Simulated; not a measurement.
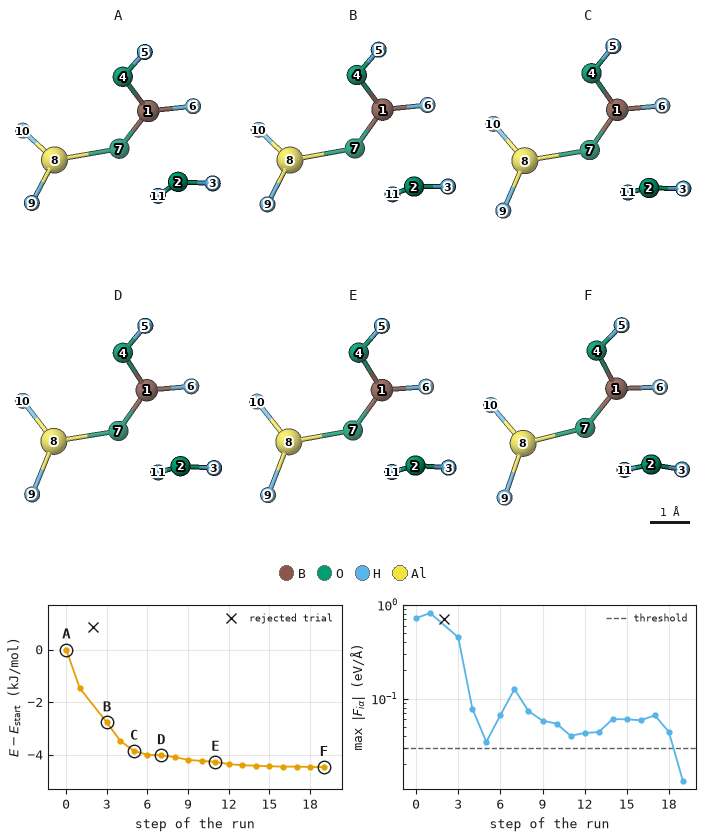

Frames of a relaxation of AlBH₆O₃, marked on the history of the run. Style: ball-and-stick. Shown at a tilt.

The run was meant to prepare an end point of a later path (reaction) calculation, from a guessed geometry; whether the relaxed structure still is that end point isn't judged here.

Computed with RKS B3LYP-D4/def2-SVP.

Input file:
```yaml
crystal:
  periodic: [false, false, false]
  atoms:
    - { symbol: B, position_ang: [0.077445, 0.629629, 0.080434] }
    - { symbol: O, position_ang: [-0.517482, -1.123638, 1.92602] }
    - { symbol: H, position_ang: [-1.402712, -1.313881, 1.582252] }
    - { symbol: O, position_ang: [1.333258, 0.275495, -0.32143] }
    - { symbol: H, position_ang: [1.34121, -0.408994, -0.999409] }
    - { symbol: H, position_ang: [-0.915022, 0.233838, -0.48521] }
    - { symbol: O, position_ang: [-0.016988, 1.583879, 1.077691] }
    - { symbol: Al, position_ang: [1.141826, 2.585795, 1.877368] }
    - { symbol: H, position_ang: [1.583647, 2.14542, 3.331527] }
    - { symbol: H, position_ang: [1.592333, 3.930959, 1.17793] }
    - { symbol: H, position_ang: [-0.604116, -0.196203, 2.247727] }
basis:
  gaussian: { orbitals: def2-SVP }
hamiltonian:
  xc: b3lyp
  dispersion: d4
relax:
  f_tol: 0.03
  max_steps: 50
output:
  orbitals: {}
```

Command:
```bash
dft run input.yaml --threads 2 --pin off --max-ram 3072MiB --backend cpu --events-out ev --progress --plain --runs-dir out
```

What happens along the run?

Answer. The energy falls by 4.47 kJ/mol in 18 accepted moves (19 points after the start). The largest force component goes from 0.72 to 0.013 eV/Å. The line search rejected the trial step at point 2 of the run, counted from 0. The largest move after the best rigid fit is that of H9, 0.62 Å. By element the largest moves are H 0.62 Å, O 0.29 Å, Al 0.10 Å, B 0.08 Å. Among the contacts that change: B1–O7 1.383 → 1.361 Å, O2–H11 0.985 → 0.969 Å, O7–Al8 1.728 → 1.719 Å, Al8–H10 1.582 → 1.577 Å. Among the angles between lasting bonds that change: B1–O7–Al8 133.4° → 143.7°. Among other motions, groups turn about O7–Al8 by about 45°, B1–O7 by about 25°. Cost: 54 s on 2 threads of Arm Neoverse V2, with other jobs on the host, peak memory 0.21 GiB. From step 0 to 3: O2 moves most (0.13 Å), energy −2.77 kJ/mol. From step 3 to 5: H9 moves most (0.25 Å), energy −1.08 kJ/mol. From step 5 to 7: H9 moves most (0.21 Å), energy −0.17 kJ/mol. From step 7 to 11: H atoms move most (0.04 Å), energy −0.25 kJ/mol. From step 11 to 19: H5 moves most (0.13 Å), energy −0.20 kJ/mol.

```json
{"step": "0", "E − E(0), kJ/mol": "0.00", "largest force component, eV/Å": "0.7210", "note": ""}
{"step": "1", "E − E(0), kJ/mol": "-1.47", "largest force component, eV/Å": "0.8148", "note": ""}
{"step": "2", "E − E(0), kJ/mol": "0.85", "largest force component, eV/Å": "0.7040", "note": "rejected"}
{"step": "3", "E − E(0), kJ/mol": "-2.77", "largest force component, eV/Å": "0.4499", "note": ""}
{"step": "4", "E − E(0), kJ/mol": "-3.48", "largest force component, eV/Å": "0.0784", "note": ""}
{"step": "5", "E − E(0), kJ/mol": "-3.85", "largest force component, eV/Å": "0.0347", "note": ""}
{"step": "6", "E − E(0), kJ/mol": "-4.01", "largest force component, eV/Å": "0.0666", "note": ""}
{"step": "7", "E − E(0), kJ/mol": "-4.02", "largest force component, eV/Å": "0.1262", "note": ""}
{"step": "8", "E − E(0), kJ/mol": "-4.09", "largest force component, eV/Å": "0.0737", "note": ""}
{"step": "9", "E − E(0), kJ/mol": "-4.20", "largest force component, eV/Å": "0.0583", "note": ""}
{"step": "10", "E − E(0), kJ/mol": "-4.24", "largest force component, eV/Å": "0.0541", "note": ""}
{"step": "11", "E − E(0), kJ/mol": "-4.27", "largest force component, eV/Å": "0.0403", "note": ""}
{"step": "12", "E − E(0), kJ/mol": "-4.36", "largest force component, eV/Å": "0.0430", "note": ""}
{"step": "13", "E − E(0), kJ/mol": "-4.40", "largest force component, eV/Å": "0.0441", "note": ""}
{"step": "14", "E − E(0), kJ/mol": "-4.42", "largest force component, eV/Å": "0.0606", "note": ""}
{"step": "15", "E − E(0), kJ/mol": "-4.44", "largest force component, eV/Å": "0.0601", "note": ""}
{"step": "16", "E − E(0), kJ/mol": "-4.45", "largest force component, eV/Å": "0.0589", "note": ""}
{"step": "17", "E − E(0), kJ/mol": "-4.45", "largest force component, eV/Å": "0.0663", "note": ""}
{"step": "18", "E − E(0), kJ/mol": "-4.47", "largest force component, eV/Å": "0.0443", "note": ""}
{"step": "19", "E − E(0), kJ/mol": "-4.47", "largest force component, eV/Å": "0.0132", "note": ""}
```

Limits of the set-up: the start holds two separate molecules, 2.2 Å apart at their closest, whose relative position is a soft coordinate.
